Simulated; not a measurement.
# Run report: GeSi3O8, dielectric-response calculation

- system: GeSi3O8 (12 atoms in the cell)
- method: DFT, r2SCAN, plane waves, PAW, no spin polarisation

The structure was built on a prototype by a generator; it need not be a known phase. The geometry comes from this level: r2SCAN. Figures and captions count atoms from 1; the log counts them from 0 in places.

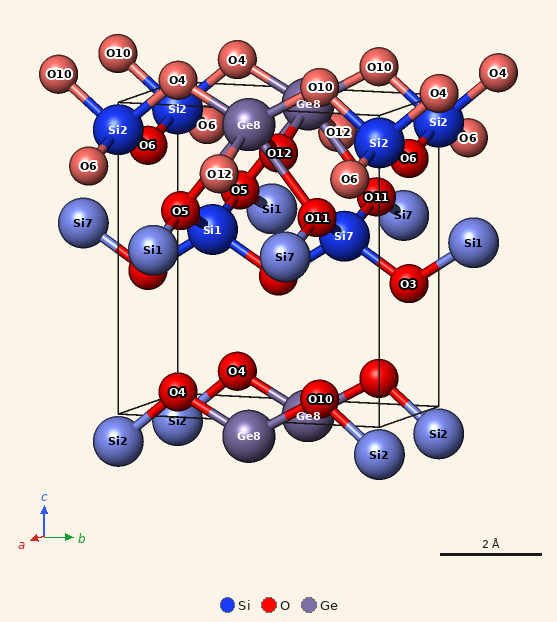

The structure (ball-and-stick view of the cell of the calculation, seen slightly off an axis; neighbours outside the cell are drawn fainter; atoms are numbered from 1 in the order of the input). An atom can appear more than once, as a periodic image.

Summary:

```json
{"quantity": "outcome", "value": "converged"}
{"quantity": "space group (tolerance 0.01 Å)", "value": "Pmm2 (25)"}
{"quantity": "electrons treated", "value": "74"}
{"quantity": "free energy", "value": "−10776.4872 eV"}
{"quantity": "Fermi energy", "value": "6.438 eV"}
{"quantity": "gap on the k-point mesh", "value": "4.75 eV"}
{"quantity": "ε∞ (xx, yy, zz)", "value": "3.15, 3.34, 2.83"}
{"quantity": "Born charges (mean of the diagonal)", "value": "Si1, Si7 (3.65 e); Si2 (3.61 e); Ge8 (3.55 e); O6 (−2.01 e); O12 (−2.00 e); O5, O11 (−1.99 e), among others"}
{"quantity": "hardware", "value": "1 × NVIDIA H100 80GB HBM3, 2 threads of AMD EPYC (Zen 3), 1656 GiB of memory available, shared host"}
{"quantity": "wall time", "value": "76 s (CPU time 1.7 min)"}
{"quantity": "peak memory", "value": "3 GiB"}
```

Input:
```yaml
crystal:
  lattice:
    - [3.3331890054, 0.0, 0.0]
    - [0.0, 5.5839576765, 0.0]
    - [0.0, 0.0, 6.2866715226]
  atoms:
    - { symbol: Si, position: [0.5, 0.2474497629, 0.5692981341] }
    - { symbol: Si, position: [0.0, 0.0, -0.0876083203] }
    - { symbol: O, position: [0.5, 0.0, 0.4275415479] }
    - { symbol: O, position: [0.0, 0.228774706, 0.0805675407] }
    - { symbol: O, position: [0.0, 0.238582378, 0.6626614929] }
    - { symbol: O, position: [0.5, 0.0, 0.8289729078] }
    - { symbol: Si, position: [0.5, 0.7525502371, 0.5692981341] }
    - { symbol: Ge, position: [0.0, 0.5, -0.0502323251] }
    - { symbol: O, position: [0.5, 0.5, 0.430875826] }
    - { symbol: O, position: [0.0, 0.771225294, 0.0805675407] }
    - { symbol: O, position: [0.0, 0.761417622, 0.6626614929] }
    - { symbol: O, position: [0.5, 0.5, 0.8253960281] }
kpoints:
  mp_grid: { grid: [6, 4, 4] }
hamiltonian:
  xc: r2scan
scf:
  occupations: { method: fixed }
dielectric: {}
```

Output:
```
Engine: dft, x86_64-unknown-linux-gnu
Pseudopotentials: kind: paw
Pseudopotential: Si, paw, valence charge 4, recommended cutoff 500 eV (meta_gga), Si.paw
Pseudopotential: O, paw, valence charge 6, recommended cutoff 500 eV (meta_gga), O.paw
Pseudopotential: Ge, paw, valence charge 14, recommended cutoff 500 eV (meta_gga), Ge.paw
Functional definition: r2SCAN
  parameter k0 = 0.174
  parameter k1 = 0.065
  parameter a1 = 4.9479
  exchange = r2scan_x(k0 = k0, k1 = k1, a1 = a1)
  correlation = r2scan_c
Crystal: 12 atoms, lattice volume = 117.010 Å³
Basis set: ecut = 500 eV, 2971 PW (Γ), exchange–correlation on 100×180×192 points (64 copies of the dense FFT grid, shifted against one another)
Bands: 49, of which v1, the nominal top of the filled ones, is band 37 counted from 1 (36 counted from 0)
Symmetry: 4 space group operations
k-points: 52 of 96 (irreducible under 1 space group operation, time reversal used)
Non-local potential: Si, projectors of the file, l = 0: 2, l = 1: 2, l = 2: 2
Non-local potential: O, projectors of the file, l = 0: 2, l = 1: 2, l = 2: 1
Non-local potential: Ge, projectors of the file, l = 0: 2, l = 1: 2, l = 2: 3, l = 3: 1
PAW form: soft (Blöchl's): semilocal exchange-correlation on the pseudo side does not see the compensation charge
PAW frozen core: Si, regenerated for the run's functional (the file was generated under x = pbe(κ = 0.804, μ = 0.2195149727645171), c = pbe(β = 0.06672455060314922))
PAW frozen core: O, regenerated for the run's functional (the file was generated under x = pbe(κ = 0.804, μ = 0.2195149727645171), c = pbe(β = 0.06672455060314922))
PAW frozen core: Ge, regenerated for the run's functional (the file was generated under x = pbe(κ = 0.804, μ = 0.2195149727645171), c = pbe(β = 0.06672455060314922))
PAW one-centre angular grid: Si, 302 points (default); XC on 160 Gauss nodes
PAW one-centre angular grid: O, 302 points (default); XC on 160 Gauss nodes
PAW one-centre angular grid: Ge, 590 points (default); XC on 160 Gauss nodes
Initial density: superposition of atomic densities (neutral atoms: chi_scale 0, normalization atom), corrected by the library's trained network
Initial wavefunctions: pseudopotential atomic-orbital guess
Functional: x = r2scan, c = r2scan; τ floored in thin density (d = 2e-4 eV/Å³)
SCF iter   1: F=—  HF=-10776.070746 eV  |F-HF|=—  |Δ(HF+E_count)|=         —  Δρ=1.10e-2  dr2=1.53e-1  dr2_τ=9.11e-1  ethr=1.77e-3  ⟨swp⟩=4.9  Hψ=10194  notcnv=0  defer=498
preconditioner: auto → Resta (q_TF=auto, 2.528 Å⁻¹)  ε∞=3.1  [insulator: Δε(μ)=4.811 eV  Ē_g=20.354 eV  n_scr=38 (ndim 8)  ℏωp=29.5 eV  f_vac=0.058  ε∞_Penn≈3.1]
SCF iter   2: F=—  HF=-10776.490976 eV  |F-HF|=—  |Δ(HF+E_count)|=   4.20e-1  Δρ=6.72e-3  dr2=4.04e-2  dr2_τ=2.87e-3  ethr=2.07e-4  ⟨swp⟩=3.0  Hψ=4872  notcnv=0  defer=520
SCF iter   3: F=—  HF=-10776.487900 eV  |F-HF|=—  |Δ(HF+E_count)|=   3.08e-3  Δρ=2.17e-3  dr2=4.22e-3  dr2_τ=7.75e-4  ethr=5.46e-5  ⟨swp⟩=2.2  Hψ=3523  notcnv=0  defer=518
SCF iter   4: F=—  HF=-10776.487231 eV  |F-HF|=—  |Δ(HF+E_count)|=   6.69e-4  Δρ=7.10e-4  dr2=4.09e-4  dr2_τ=1.09e-4  ethr=5.71e-6  ⟨swp⟩=2.7  Hψ=3892  notcnv=0  defer=520
SCF iter   5: F=—  HF=-10776.487098 eV  |F-HF|=—  |Δ(HF+E_count)|=   1.33e-4  Δρ=2.01e-4  dr2=2.88e-5  dr2_τ=3.34e-6  ethr=5.53e-7  ⟨swp⟩=2.0  Hψ=3653  notcnv=0  defer=520
SCF iter   6: F=—  HF=-10776.487112 eV  |F-HF|=—  |Δ(HF+E_count)|=   1.35e-5  Δρ=9.75e-5  dr2=8.40e-6  dr2_τ=1.25e-6  ethr=3.89e-8  ⟨swp⟩=2.0  Hψ=4108  notcnv=0  defer=403
SCF iter   7: F=—  HF=-10776.487229 eV  |F-HF|=—  |Δ(HF+E_count)|=   1.17e-4  Δρ=1.74e-5  dr2=2.47e-7  dr2_τ=2.69e-8  ethr=1.13e-8  ⟨swp⟩=2.0  Hψ=4471  notcnv=0  defer=371
SCF iter   8: F=—  HF=-10776.487229 eV  |F-HF|=—  |Δ(HF+E_count)|=   1.35e-7  Δρ=9.08e-6  dr2=6.90e-8  dr2_τ=8.81e-9  ethr=3.34e-10  ⟨swp⟩=2.0  Hψ=4108  notcnv=0  defer=371
SCF iter   9: F=—  HF=-10776.487229 eV  |F-HF|=—  |Δ(HF+E_count)|=   1.21e-8  Δρ=2.15e-6  dr2=4.46e-9  dr2_τ=4.35e-10  ethr=9.33e-11  ⟨swp⟩=2.0  Hψ=4108  notcnv=0  defer=371
SCF iter  10: F=—  HF=-10776.487229 eV  |F-HF|=—  |Δ(HF+E_count)|=  9.71e-10  Δρ=1.14e-6  dr2=1.21e-9  dr2_τ=1.79e-10  ethr=6.03e-12  ⟨swp⟩=2.0  Hψ=3847  notcnv=0  defer=371
SCF iter  11: F=-10776.487229 eV  HF=-10776.487229 eV  |F-HF|=2.55e-11  |Δ(HF+E_count)|=  1.27e-10  Δρ=2.34e-7  dr2=5.28e-11  dr2_τ=6.12e-12  ethr=1.00e-12  ⟨swp⟩=13.9  Hψ=14150  notcnv=0
SCF 1 converged in 11 iterations: F = -10776.487229 eV  dr2 = 5.28e-11
  greatest PAW one-centre occupation: 0.999 electrons in one spin orbital (limit 2), on the Ge atom at site 7 (counted from 0), in its partial waves of l = 2
the response reads at least the filled bands of the reference SCF and the lowest empty band at each k-point, and that SCF's band table does not vouch for those bands. The notice of the band table in this run's record says why
DFPT response loops at Γ: preconditioner auto → Resta (q_TF=auto, 2.528 Å⁻¹)  ε∞=3.6 (no band partly filled); β = 1.00, the filter's whole step (`scf.mixing.beta` (0.50) is not read by the response loops at its default; to damp them type it under 1.00, their step now; it binds the ground state too); Broyden in place of MSR1
── the response to a field inside a basis, on 6×4×4 k-points: an SCF that follows is theirs, and a resumed run solves both again ──
Bands: 38, of which v1, the nominal top of the filled ones, is band 37 counted from 1 (36 counted from 0)
k-points: 12 of 96 (time reversal used)
Initial density: handed on by an earlier stage of this run
Initial wavefunctions: pseudopotential atomic-orbital guess (no wavefunctions were taken with the density)
Eigensolver: Dense (12 Hₖ)
SCF iter   1: F=—  HF=-10776.198836 eV  |F-HF|=—  |Δ(HF+E_count)|=         —  Δρ=6.01e-4  dr2=7.78e-5  dr2_τ=1.08e-4  ethr=1.00e-1
preconditioner: auto → Resta (q_TF=auto, 2.528 Å⁻¹)  ε∞=4.3  [insulator: Δε(μ)=5.216 eV  Ē_g=16.297 eV  n_scr=38 (ndim 8)  ℏωp=29.5 eV  f_vac=0.062  ε∞_Penn≈4.3]
SCF iter   2: F=—  HF=-10776.198974 eV  |F-HF|=—  |Δ(HF+E_count)|=   1.38e-4  Δρ=3.28e-4  dr2=2.42e-5  dr2_τ=1.40e-5  ethr=1.05e-7
SCF iter   3: F=—  HF=-10776.199023 eV  |F-HF|=—  |Δ(HF+E_count)|=   4.86e-5  Δρ=5.92e-5  dr2=1.79e-6  dr2_τ=4.25e-7  ethr=3.27e-8
SCF iter   4: F=—  HF=-10776.199023 eV  |F-HF|=—  |Δ(HF+E_count)|=   2.22e-7  Δρ=1.31e-5  dr2=1.67e-7  dr2_τ=1.32e-8  ethr=2.41e-9
SCF iter   5: F=-10776.199023 eV  HF=-10776.199023 eV  |F-HF|=2.37e-9  |Δ(HF+E_count)|=   1.34e-7  Δρ=4.12e-6  dr2=1.79e-8  dr2_τ=2.11e-9  ethr=2.26e-10
SCF 1 converged in 5 iterations: F = -10776.199023 eV  dr2 = 1.79e-8
DFPT response loops at Γ: preconditioner auto → Resta (q_TF=auto, 2.528 Å⁻¹)  ε∞=3.4 (no band partly filled); β = 1.00, the filter's whole step (`scf.mixing.beta` (0.50) is not read by the response loops at its default; to damp them type it under 1.00, their step now; it binds the ground state too); Broyden in place of MSR1
SCF converged after 11 iterations
Free energy (F): -10776.487229 eV
Harris-Foulkes:  -10776.487229 eV  (|F-HF|=2.55e-11)
Internal energy: -10776.487229 eV  (E = F + TS)
E sigma→0 (E₀):  -10776.487229 eV
Fermi energy:    6.438267 eV
--- Per-component energies (eV) ---
  E_band       = -252.546411
  E_kinetic    = 1686.750929
  E_local      = -6197.079840  (includes V_loc(G=0)·N_el)
  E_nonlocal   = 871.229886
  E_hartree    = 2521.916107
  E_xc         = -818.728100
  E_vxc        = -1076.583368  (∫ρ·V_xc dr)
  E_paw        = -4884.327533  (= ΣΔE_a)
  E_vpaw       = -646.757037  (= ΣTr[D̂ρ^β])
  E_aug_tail   = 0.008357  (compensation charges beyond the density's cutoff)
  E_vtau       = 66.052511  (kinetic-family band-sum trace: ∫τ·v_τ [+ j·A + Jᵃ·Aᵃ] dr)
  E_ewald      = -3954.686442
  E_core_change = -1.570592  (= ΣΔE_core)
  E_smearing   = -0.000000  (= −TS)
  E_closure    = -0.000000  (closes the sum)
  Σ components = -10776.487229   (vs F -10776.487229, Δ=0.00e0)
--- Band table (eV; the first three rows and the last of 52) ---
  k-point 0: bands = ["-18.2511", "-18.0974", "-17.9510", "-17.9471", "-17.7328", "-15.7556", "-13.4133", "-13.2642", "-13.2535", "-12.1022", "-11.9777", "-11.7158", "-11.2616", "-1.5145", "-1.3353", "-1.1478", "0.5895", "0.6732", "0.8306", "0.8539", "1.0485", "1.8929", "1.9579", "2.0091", "2.9697", "3.4353", "4.0446", "4.2333", "4.3515", "5.0694", "5.1632", "5.1773", "5.5013", "5.6928", "5.9421", "6.0035", "6.2207", "11.1875", "12.5863", "13.4632", "13.5718", "14.3080", "16.7332", "17.9910", "18.0907", "18.3090", "18.8473", "19.8957", "20.1200"]
  k-point 1: bands = ["-18.2511", "-18.0974", "-17.9510", "-17.9471", "-17.7328", "-15.7413", "-13.4400", "-13.3073", "-13.2590", "-12.0233", "-11.9627", "-11.7245", "-11.2841", "-1.4485", "-1.3299", "-1.0823", "0.5428", "0.5527", "0.7799", "0.8312", "1.0498", "1.9284", "1.9920", "2.0306", "2.9105", "3.7022", "4.0628", "4.1349", "4.2622", "5.1281", "5.2244", "5.2621", "5.5015", "5.5911", "5.6896", "5.8669", "6.2187", "11.3769", "12.8018", "13.5966", "13.6964", "14.3338", "16.5856", "18.0781", "18.2854", "18.3987", "19.0092", "19.5455", "20.1137"]
  k-point 2: bands = ["-18.2512", "-18.0975", "-17.9510", "-17.9471", "-17.7328", "-15.7266", "-13.4882", "-13.3309", "-13.2538", "-12.0104", "-11.8855", "-11.7332", "-11.3121", "-1.3779", "-1.3246", "-1.0115", "0.4417", "0.4905", "0.7184", "0.8319", "1.0511", "1.8995", "2.0447", "2.0543", "2.8525", "3.9858", "4.0442", "4.2206", "4.3608", "4.7821", "5.1734", "5.3620", "5.3831", "5.5205", "5.6863", "5.7502", "6.2166", "11.5360", "13.0755", "13.7348", "13.9531", "14.1598", "16.5012", "18.1714", "18.4955", "18.6190", "19.1496", "19.4856", "19.5397"]
  k-point 51: bands = ["-18.0975", "-18.0928", "-18.0808", "-17.8977", "-17.7531", "-13.5405", "-13.4499", "-13.2818", "-13.1555", "-12.2627", "-12.1872", "-12.1797", "-12.0100", "-2.3116", "-2.2397", "-2.1178", "-2.0795", "1.0784", "1.1267", "1.1966", "1.3616", "1.7756", "1.8996", "2.0100", "2.1100", "3.7770", "4.0437", "4.0515", "4.3106", "4.4220", "4.4429", "4.6329", "5.0268", "5.9782", "5.9932", "6.0919", "6.3601", "14.5921", "16.2740", "17.1880", "17.3990", "17.5230", "17.7090", "18.0572", "18.1933", "18.2716", "18.3473", "18.4057", "18.6832"]
--- Dielectric response (ions clamped): 3 representative field directions + reference, inside a basis on a mesh of 96 k-points (Σ response iterations 18) ---
  ε∞ (high-frequency dielectric tensor):
        3.147915     0.000000     0.000000
        0.000000     3.340022     0.000000
        0.000000     0.000000     2.826510
  Born effective charges Z* (e; rows j = field, columns β = displacement):
    site 0:
         3.81727    0.00000    0.00000
         0.00000    4.14382    0.00400
         0.00000    0.02563    2.97947
    site 1:
         3.75661    0.00000    0.00000
         0.00000    4.33405   -0.00000
         0.00000   -0.00000    2.73790
    site 2:
        -1.27096    0.00000    0.00000
         0.00000   -2.22802   -0.00000
         0.00000   -0.00000   -1.40526
    site 3:
        -1.22314    0.00000    0.00000
         0.00000   -2.19739   -0.31184
        -0.00000   -0.04283   -1.32459
    site 4:
        -2.59717    0.00000    0.00000
         0.00000   -1.87414    0.04831
         0.00000    0.01126   -1.49737
    site 5:
        -2.59106    0.00000    0.00000
         0.00000   -1.96685   -0.00000
         0.00000   -0.00000   -1.46416
    site 6:
         3.81727    0.00000    0.00000
         0.00000    4.14382   -0.00400
         0.00000   -0.02563    2.97947
    site 7:
         3.91538    0.00000    0.00000
         0.00000    3.86178   -0.00000
         0.00000   -0.00000    2.87736
    site 8:
        -1.25436    0.00000    0.00000
         0.00000   -2.23954   -0.00000
         0.00000   -0.00000   -1.51881
    site 9:
        -1.22314    0.00000    0.00000
         0.00000   -2.19739    0.31184
        -0.00000    0.04283   -1.32459
    site 10:
        -2.59717    0.00000    0.00000
         0.00000   -1.87414   -0.04831
         0.00000   -0.01126   -1.49737
    site 11:
        -2.54954    0.00000    0.00000
         0.00000   -1.90598   -0.00000
         0.00000   -0.00000   -1.54207
  Z* charge neutrality: 1.027e-2 e pre-enforcement
  solved inside a basis spanned on kpoints, on 6×4×4 k-points, its susceptibility summed on 12×8×6: ε∞ is read to err by 1.2e-2, Z* by 1.8e-2 e (field_mesh: kpoints solves on kpoints); Z* is corrected for what the basis lacks
```

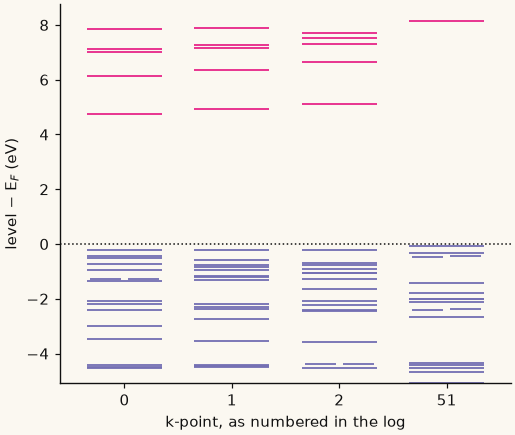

Kohn–Sham levels near the Fermi level (dotted) at the few k-points that the log prints; levels within 0.02 eV of each other stand side by side. Among these points the highest filled and lowest empty levels are 4.83 eV apart; the gap on the full mesh, 4.75 eV, has an edge at a point that isn't printed.
